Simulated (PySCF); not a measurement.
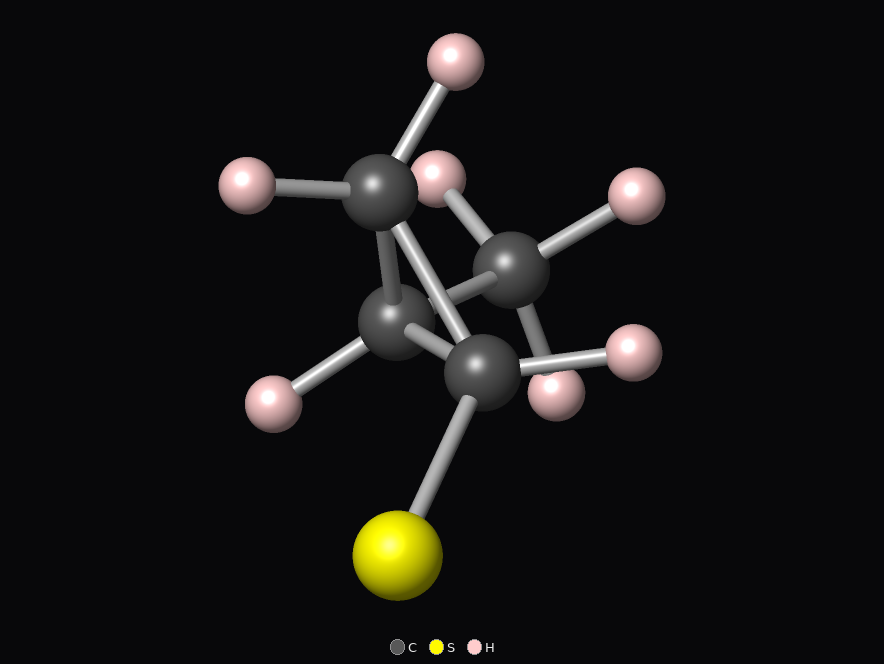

The picture comes from a calculation with PySCF.

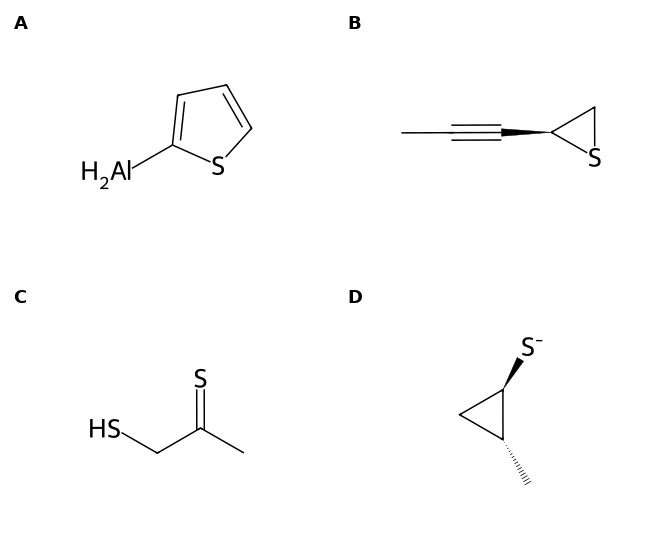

### The first picture shows one of the molecules drawn in the second. Which?

D, `C[C@@H]1C[C@H]1[S-]`.

Run times: 4 timed runs behind this (inputs of 11 to 12 atoms) needed 15 to 42 s of wall time each, on one thread (processor not recorded).
